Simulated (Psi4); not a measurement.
# Molecular dynamics of C2HN2 (part 1 of 2)

C2HN2, multiplicity 2, SMILES [N]=CC#N, computed with B3LYP/6-311G**, UKS (Psi4 1.11).

The geometry comes from this level: GFN2-xTB.

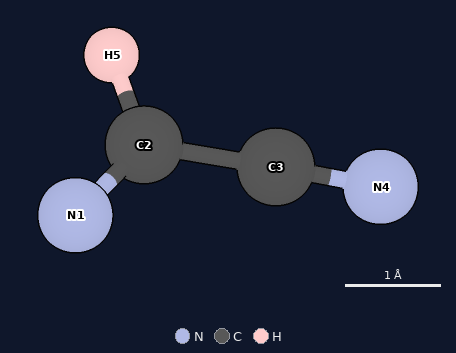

Fig. 1: The input geometry (ball-and-stick view, seen at a tilt; atoms are numbered from 1 in the order of the input). Bond lengths as drawn: C–C 1.44 Å, C–H 1.10 Å and C–N 1.14 to 1.22 Å.

### Input file (c2hn2_ase.py)
```python
import numpy as np
from ase.calculators.psi4 import Psi4
from ase import Atoms
from ase import units
from ase.md.velocitydistribution import MaxwellBoltzmannDistribution, Stationary
from ase.md.verlet import VelocityVerlet

a = Atoms(['N', 'C', 'C', 'N', 'H'], positions=[
    [-1.541110, 0.524600, 0.089510],
    [-0.334400, 0.466280, -0.098170],
    [0.488560, -0.683910, 0.145320],
    [1.120970, -1.613370, 0.345910],
    [0.265970, 1.306420, -0.482580],
])
calc = Psi4(atoms=a, method='b3lyp', basis='6-311G**', memory='1600MB', num_threads=1, charge=0, multiplicity=2, label='calc', reference='uks')
a.calc = calc

MaxwellBoltzmannDistribution(a, temperature_K=600.0, rng=np.random.default_rng(474))
Stationary(a)
dyn = VelocityVerlet(a, 0.5 * units.fs)
def show():
    ep, ek = a.get_potential_energy(), a.get_kinetic_energy()
    print(f'step {dyn.nsteps:3d}  Epot {ep:14.6f}  Ekin {ek:9.6f}  Etot {ep + ek:14.6f} eV  T {a.get_temperature():7.1f} K')
dyn.attach(show)
dyn.run(40)
```

Run on 1 thread of Intel Xeon @ 2.50GHz (Skylake/Cascade Lake), 12 GiB of memory available, shared host.

Run as:
```bash
python c2hn2_ase.py
```

### What the program printed
```
gradient() will perform analytic gradient computation.

   => Loading Basis Set <=

    Name: 6-311G**
    Role: ORBITAL
    Keyword: BASIS

         ---------------------------------------------------------
                                   SCF
                              UKS Reference
                        1 Threads,   1525 MiB Core
         ---------------------------------------------------------

  ==> Geometry <==

    Molecular point group: c1
    Full point group: C1

    Geometry (in Angstrom), charge = 0, multiplicity = 2:

       Center              X                  Y                   Z               Mass
    ------------   -----------------  -----------------  -----------------  -----------------
         N           -1.499803014671     0.814162060261     0.109265711256    14.003074004430
         C           -0.332994175589     0.795714311366    -0.310693126841    12.000000000000
         C            0.570323154631    -0.383464048873    -0.030461203205    12.000000000000
         N            1.282450958473    -1.282434502162     0.248629656579    14.003074004430
         H            0.194130105118     1.597748078057    -0.910657437289     1.007825032230

  Running in c1 symmetry.

  Rotational constants: A =      2.04383  B =      0.17054  C =      0.15744 [cm^-1]
  Rotational constants: A =  61272.54257  B =   5112.56552  C =   4719.88290 [MHz]
  Nuclear repulsion =   81.442623192254544

  Charge       = 0
  Multiplicity = 2
  Electrons    = 27
  Nalpha       = 14
  Nbeta        = 13

  ==> Algorithm <==

  SCF Algorithm Type is DF.
  DIIS enabled.
  MOM disabled.
  Fractional occupation disabled.
  Guess Type is SAD.
  Energy threshold   = 1.00e-08
  Density threshold  = 1.00e-08
  Integral threshold = 1.00e-12

  ==> Primary Basis <==

  Basis Set: 6-311G**
    Blend: 6-311G**
    Number of shells: 36
    Number of basis functions: 78
    Number of Cartesian functions: 82
    Spherical Harmonics?: true
    Max angular momentum: 2

  ==> DFT Potential <==

   => LibXC <=

    Version 7.1.2

   => Composite Functional: B3LYP <=

    B3LYP Hyb-GGA Exchange-Correlation Functional

    Deriv               =              1
    GGA                 =           TRUE
    Meta                =          FALSE

    Exchange Hybrid     =           TRUE
    MP2 Hybrid          =          FALSE

   => Exchange Functionals <=

    0.0800   Slater exchange
    0.7200         Becke 88

   => Exact (HF) Exchange <=

    0.2000               HF

   => Correlation Functionals <=

    0.1900   Vosko, Wilk & Nusair (VWN5_RPA)
    0.8100   Lee, Yang & Parr

   => LibXC Density Thresholds  <==

    XC_HYB_GGA_XC_B3LYP:  1.00E-15

   => Molecular Quadrature <=

    Radial Scheme          =       TREUTLER
    Pruning Scheme         =           NONE
    Nuclear Scheme         =       TREUTLER

    Blocking Scheme        =         OCTREE
    BS radius alpha        =              1
    Pruning alpha          =              1
    Radial Points          =             75
    Spherical Points       =            302
    Total Points           =         108160
    Total Blocks           =            874
    Max Points             =            256
    Max Functions          =             78
    Weights Tolerance      =       1.00E-15

   => Loading Basis Set <=

    Name: (6-311G** AUX)
    Role: JKFIT
    Keyword: DF_BASIS_SCF

  ==> Integral Setup <==

  DFHelper Memory: AOs need 0.018 GiB; user supplied 0.919 GiB.
  SCF_SUBTYPE=INCORE selected. In-core MEM_DF algorithm will be used.
  Using in-core AOs.

  ==> MemDFJK: Density-Fitted J/K Matrices <==

    J tasked:                   Yes
    K tasked:                   Yes
    wK tasked:                   No
    Memory [MiB]:               941
    Algorithm:                 Core
    Schwarz Cutoff:           1E-12
    Mask sparsity (%):       1.6437
    Fitting Condition:        1E-10

   => Auxiliary Basis Set <=

  Basis Set: (6-311G** AUX)
    Blend: CC-PVTZ-JKFIT
    Number of shells: 110
    Number of basis functions: 346
    Number of Cartesian functions: 419
    Spherical Harmonics?: true
    Max angular momentum: 4

  Cached 100.0% of DFT collocation blocks in 0.198 [GiB].

  Minimum eigenvalue in the overlap matrix is 2.5672448292E-03.
  Reciprocal condition number of the overlap matrix is 5.3221757878E-04.
    Using symmetric orthogonalization.

  ==> Pre-Iterations <==

  SCF Guess: Superposition of Atomic Densities via on-the-fly atomic UHF (no occupation information).

   -------------------------
    Irrep   Nso     Nmo
   -------------------------
     A         78      78
   -------------------------
    Total      78      78
   -------------------------

  ==> Iterations <==

                           Total Energy        Delta E     RMS |[F,P]|

   @DF-UKS iter SAD:  -185.42112116302965   -1.85421e+02   0.00000e+00
   @DF-UKS iter   1:  -186.08633293648623   -6.65212e-01   7.84230e-03 ADIIS/DIIS
   @DF-UKS iter   2:  -185.83256548271444    2.53767e-01   1.20672e-02 ADIIS/DIIS
   @DF-UKS iter   3:  -186.19873598004517   -3.66170e-01   4.45982e-03 ADIIS/DIIS
   @DF-UKS iter   4:  -186.25522503895033   -5.64891e-02   4.58779e-04 ADIIS/DIIS
   @DF-UKS iter   5:  -186.25537549247113   -1.50454e-04   4.38985e-04 ADIIS/DIIS
   @DF-UKS iter   6:  -186.25594308137886   -5.67589e-04   8.52747e-05 DIIS
   @DF-UKS iter   7:  -186.25598368384681   -4.06025e-05   3.37371e-05 DIIS
   @DF-UKS iter   8:  -186.25600176645156   -1.80826e-05   2.00124e-05 DIIS
   @DF-UKS iter   9:  -186.25600874631459   -6.97986e-06   9.89560e-06 DIIS
   @DF-UKS iter  10:  -186.25601053169189   -1.78538e-06   2.59116e-06 DIIS
   @DF-UKS iter  11:  -186.25601066971473   -1.38023e-07   1.04118e-06 DIIS
   @DF-UKS iter  12:  -186.25601069132168   -2.16070e-08   4.75680e-07 DIIS
   @DF-UKS iter  13:  -186.25601069706889   -5.74721e-09   1.60970e-07 DIIS
   @DF-UKS iter  14:  -186.25601069749669   -4.27804e-10   6.10373e-08 DIIS
   @DF-UKS iter  15:  -186.25601069752591   -2.92175e-11   1.91510e-08 DIIS
   @DF-UKS iter  16:  -186.25601069752895   -3.04112e-12   5.15707e-09 DIIS
  Energy and wave function converged.

  ==> Post-Iterations <==

   Electrons on quadrature grid:
      Nalpha   =   13.9999989559 ; deviation = -1.044e-06
      Nbeta    =   12.9999995854 ; deviation = -4.146e-07
      Ntotal   =   26.9999985413 ; deviation = -1.459e-06

   @Spin Contamination Metric:   1.233190775E-02
   @S^2 Expected:                7.500000000E-01
   @S^2 Observed:                7.623319078E-01
   @S   Expected:                5.000000000E-01
   @S   Observed:                5.000000000E-01

    Orbital Energies [Eh]
    ---------------------

    Alpha Occupied:

       1A    -14.398780     2A    -14.358030     3A    -10.294373
       4A    -10.258912     5A     -0.984426     6A     -0.932383
       7A     -0.703007     8A     -0.567658     9A     -0.441947
      10A     -0.430218    11A     -0.405673    12A     -0.371308
      13A     -0.358048    14A     -0.325193

    Alpha Virtual:

      15A     -0.095327    16A     -0.012717    17A      0.028792
      18A      0.060825    19A      0.136500    20A      0.211636
      21A      0.240648    22A      0.358320    23A      0.393895
      24A      0.433547    25A      0.449668    26A      0.464403
      27A      0.523416    28A      0.552174    29A      0.578134
      30A      0.610863    31A      0.622014    32A      0.643589
      33A      0.692194    34A      0.713344    35A      0.733811
      36A      0.891009    37A      1.035638    38A      1.050623
      39A      1.132937    40A      1.228074    41A      1.240392
      42A      1.257842    43A      1.324964    44A      1.492999
      45A      1.539677    46A      1.644106    47A      1.671026
      48A      1.676110    49A      1.958991    50A      2.012481
      51A      2.020557    52A      2.050974    53A      2.079335
      54A      2.188129    55A      2.344573    56A      2.377803
      57A      2.487191    58A      2.560171    59A      2.575110
      60A      2.722236    61A      2.732463    62A      2.747114
      63A      2.794945    64A      2.874022    65A      2.933999
      66A      2.992809    67A      3.447872    68A      3.647201
      69A      3.694348    70A      3.729908    71A      3.816115
      72A      3.869533    73A      4.316954    74A      4.391825
      75A     23.742757    76A     24.093188    77A     35.499256
      78A     35.710105

    Beta Occupied:

       1A    -14.378590     2A    -14.358521     3A    -10.297155
       4A    -10.255917     5A     -0.954675     6A     -0.925639
       7A     -0.685458     8A     -0.544526     9A     -0.424385
      10A     -0.416748    11A     -0.400279    12A     -0.368199
      13A     -0.351320

    Beta Virtual:

      14A     -0.151734    15A     -0.084838    16A     -0.006979
      17A      0.031824    18A      0.062575    19A      0.141651
      20A      0.223435    21A      0.248091    22A      0.356510
      23A      0.404038    24A      0.440649    25A      0.449645
      26A      0.475784    27A      0.531686    28A      0.552521
      29A      0.585386    30A      0.627795    31A      0.636994
      32A      0.672444    33A      0.691013    34A      0.717520
      35A      0.741508    36A      0.896716    37A      1.052464
      38A      1.057780    39A      1.135193    40A      1.232475
      41A      1.246156    42A      1.263534    43A      1.332234
      44A      1.505577    45A      1.554285    46A      1.651692
      47A      1.681026    48A      1.699946    49A      2.015185
      50A      2.028947    51A      2.036328    52A      2.078546
      53A      2.090947    54A      2.205721    55A      2.348722
      56A      2.383213    57A      2.502485    58A      2.573793
      59A      2.581916    60A      2.733844    61A      2.744488
      62A      2.753386    63A      2.793375    64A      2.878784
      65A      2.943221    66A      3.010041    67A      3.454235
      68A      3.652682    69A      3.718379    70A      3.778945
      71A      3.813407    72A      3.900418    73A      4.329300
      74A      4.398824    75A     23.740541    76A     24.096077
      77A     35.520401    78A     35.709705

    Final Occupation by Irrep:
              A
    DOCC [    13 ]
    SOCC [     1 ]
    NA   [    14 ]
    NB   [    13 ]

  @DF-UKS Final Energy:  -186.25601069752895

   => Energetics <=

    Nuclear Repulsion Energy =             81.4426231922545441
    One-Electron Energy =                -411.7400951955474966
    Two-Electron Energy =                 164.1426292994648577
    DFT Exchange-Correlation Energy =     -20.1011679937008303
    Empirical Dispersion Energy =           0.0000000000000000
    VV10 Nonlocal Energy =                  0.0000000000000000
    Total Energy =                       -186.2560106975289500

  UHF NO Occupations:
  HONO-2 :   12  A 1.9992504
  HONO-1 :   13  A 1.9957287
  HONO-0 :   14  A 1.0000000
  LUNO+0 :   15  A 0.0042713
  LUNO+1 :   16  A 0.0007496
  LUNO+2 :   17  A 0.0006559
  LUNO+3 :   18  A 0.0001966

Computation Completed

Properties will be evaluated at   0.000000,   0.000000,   0.000000 [a0]

Properties computed using the SCF density matrix

 Multipole Moments:

 ------------------------------------------------------------------------------------
     Multipole            Electronic (a.u.)      Nuclear  (a.u.)        Total (a.u.)
 ------------------------------------------------------------------------------------

 L = 1.  Multiply by 2.5417464519 to convert [e a0] to [Debye]
 Dipole X            :         -0.1253521            0.1826224            0.0572703
 Dipole Y            :         -0.5583420            1.4992002            0.9408581
 Dipole Z            :          0.3104334           -0.8547531           -0.5443197
 Magnitude           :                                                    1.0884750

 ------------------------------------------------------------------------------------

	total time  =         11 seconds =       0.18 minutes

         ------------------------------------------------------------
                                   SCF GRAD
         ------------------------------------------------------------

  ==> Geometry <==

    Molecular point group: c1
    Full point group: C1

    Geometry (in Angstrom), charge = 0, multiplicity = 2:

       Center              X                  Y                   Z               Mass
    ------------   -----------------  -----------------  -----------------  -----------------
         N           -1.499803014671     0.814162060261     0.109265711256    14.003074004430
         C           -0.332994175589     0.795714311366    -0.310693126841    12.000000000000
         C            0.570323154631    -0.383464048873    -0.030461203205    12.000000000000
         N            1.282450958473    -1.282434502162     0.248629656579    14.003074004430
         H            0.194130105118     1.597748078057    -0.910657437289     1.007825032230

  Nuclear repulsion =   81.442623192254544

  ==> Basis Set <==

  Basis Set: 6-311G**
    Blend: 6-311G**
    Number of shells: 36
    Number of basis functions: 78
    Number of Cartesian functions: 82
    Spherical Harmonics?: true
    Max angular momentum: 2

  ==> DFJKGrad: Density-Fitted SCF Gradients <==

    Gradient:                    1
    J tasked:                  Yes
    K tasked:                  Yes
    wK tasked:                  No
    Integrals threads:           1
    Memory [MiB]:             1144
    Schwarz Cutoff:          1E-12
    Fitting Condition:       1E-10

   => Auxiliary Basis Set <=

  Basis Set: (6-311G** AUX)
    Blend: CC-PVTZ-JKFIT
    Number of shells: 110
    Number of basis functions: 346
    Number of Cartesian functions: 419
    Spherical Harmonics?: true
    Max angular momentum: 4

  ==> DFT Potential <==

   => LibXC <=

    Version 7.1.2

   => Composite Functional: B3LYP <=

    B3LYP Hyb-GGA Exchange-Correlation Functional

    Deriv               =              1
    GGA                 =           TRUE
    Meta                =          FALSE

    Exchange Hybrid     =           TRUE
    MP2 Hybrid          =          FALSE

   => Exchange Functionals <=

    0.0800   Slater exchange
    0.7200         Becke 88

   => Exact (HF) Exchange <=

    0.2000               HF

   => Correlation Functionals <=

    0.1900   Vosko, Wilk & Nusair (VWN5_RPA)
    0.8100   Lee, Yang & Parr

   => LibXC Density Thresholds  <==

    XC_HYB_GGA_XC_B3LYP:  1.00E-15

   => Molecular Quadrature <=

    Radial Scheme          =       TREUTLER
    Pruning Scheme         =           NONE
    Nuclear Scheme         =       TREUTLER

    Blocking Scheme        =         OCTREE
    BS radius alpha        =              1
    Pruning alpha          =              1
    Radial Points          =             75
    Spherical Points       =            302
    Total Points           =         108160
    Total Blocks           =            874
    Max Points             =            256
    Max Functions          =             78
    Weights Tolerance      =       1.00E-15

  -Total Gradient:
     Atom            X                  Y                   Z
    ------   -----------------  -----------------  -----------------
       1        0.008332702587    -0.004721585530    -0.000500898338
       2       -0.044325373450     0.018537680550     0.007525874826
       3       -0.014719684783     0.020632189023    -0.011978388488
       4        0.034894415082    -0.044318389893     0.015631047092
       5        0.015869206623     0.009877018826    -0.010685598854

	total time  =          1 seconds =       0.02 minutes
```

### Standard output
```
step   0  Epot   -5068.370439  Ekin  0.220033  Etot   -5068.150405 eV  T   340.5 K
step   1  Epot   -5068.367317  Ekin  0.216893  Etot   -5068.150423 eV  T   335.6 K
step   2  Epot   -5068.361445  Ekin  0.211060  Etot   -5068.150385 eV  T   326.6 K
step   3  Epot   -5068.353469  Ekin  0.203165  Etot   -5068.150304 eV  T   314.4 K
step   4  Epot   -5068.344680  Ekin  0.194468  Etot   -5068.150213 eV  T   300.9 K
step   5  Epot   -5068.336515  Ekin  0.186363  Etot   -5068.150153 eV  T   288.4 K
step   6  Epot   -5068.329945  Ekin  0.179796  Etot   -5068.150150 eV  T   278.2 K
step   7  Epot   -5068.325090  Ekin  0.174888  Etot   -5068.150201 eV  T   270.6 K
step   8  Epot   -5068.321247  Ekin  0.170969  Etot   -5068.150278 eV  T   264.5 K
step   9  Epot   -5068.317324  Ekin  0.166981  Etot   -5068.150343 eV  T   258.4 K
step  10  Epot   -5068.312396  Ekin  0.162028  Etot   -5068.150368 eV  T   250.7 K
step  11  Epot   -5068.306128  Ekin  0.155782  Etot   -5068.150346 eV  T   241.0 K
step  12  Epot   -5068.298884  Ekin  0.148595  Etot   -5068.150289 eV  T   229.9 K
step  13  Epot   -5068.291568  Ekin  0.141351  Etot   -5068.150217 eV  T   218.7 K
step  14  Epot   -5068.285323  Ekin  0.135174  Etot   -5068.150149 eV  T   209.2 K
step  15  Epot   -5068.281237  Ekin  0.131139  Etot   -5068.150099 eV  T   202.9 K
step  16  Epot   -5068.280125  Ekin  0.130051  Etot   -5068.150073 eV  T   201.2 K
step  17  Epot   -5068.282418  Ekin  0.132345  Etot   -5068.150074 eV  T   204.8 K
step  18  Epot   -5068.288139  Ekin  0.138040  Etot   -5068.150099 eV  T   213.6 K
step  19  Epot   -5068.296914  Ekin  0.146767  Etot   -5068.150147 eV  T   227.1 K
step  20  Epot   -5068.308033  Ekin  0.157824  Etot   -5068.150209 eV  T   244.2 K
step  21  Epot   -5068.320569  Ekin  0.170293  Etot   -5068.150276 eV  T   263.5 K
step  22  Epot   -5068.333560  Ekin  0.183231  Etot   -5068.150329 eV  T   283.5 K
step  23  Epot   -5068.346270  Ekin  0.195916  Etot   -5068.150354 eV  T   303.1 K
step  24  Epot   -5068.358407  Ekin  0.208062  Etot   -5068.150345 eV  T   321.9 K
step  25  Epot   -5068.370177  Ekin  0.219858  Etot   -5068.150319 eV  T   340.2 K
step  26  Epot   -5068.382026  Ekin  0.231716  Etot   -5068.150310 eV  T   358.5 K
step  27  Epot   -5068.394118  Ekin  0.243766  Etot   -5068.150353 eV  T   377.2 K
step  28  Epot   -5068.405810  Ekin  0.255349  Etot   -5068.150461 eV  T   395.1 K
step  29  Epot   -5068.415471  Ekin  0.264862  Etot   -5068.150609 eV  T   409.8 K
step  30  Epot   -5068.420872  Ekin  0.270126  Etot   -5068.150746 eV  T   418.0 K
step  31  Epot   -5068.419963  Ekin  0.269144  Etot   -5068.150819 eV  T   416.4 K
step  32  Epot   -5068.411678  Ekin  0.260878  Etot   -5068.150800 eV  T   403.6 K
step  33  Epot   -5068.396379  Ekin  0.245687  Etot   -5068.150691 eV  T   380.1 K
step  34  Epot   -5068.375808  Ekin  0.225284  Etot   -5068.150524 eV  T   348.6 K
step  35  Epot   -5068.352649  Ekin  0.202312  Etot   -5068.150337 eV  T   313.0 K
step  36  Epot   -5068.329904  Ekin  0.179735  Etot   -5068.150169 eV  T   278.1 K
step  37  Epot   -5068.310285  Ekin  0.160237  Etot   -5068.150048 eV  T   247.9 K
step  38  Epot   -5068.295740  Ekin  0.145746  Etot   -5068.149994 eV  T   225.5 K
step  39  Epot   -5068.287148  Ekin  0.137134  Etot   -5068.150014 eV  T   212.2 K
step  40  Epot   -5068.284206  Ekin  0.134105  Etot   -5068.150102 eV  T   207.5 K
```

The Psi4 run behind this (5 atoms in its input) took 9.4 min on one thread of Intel Xeon Platinum 8259CL (Skylake/Cascade Lake). The machine was shared with other jobs, which can slow a run.
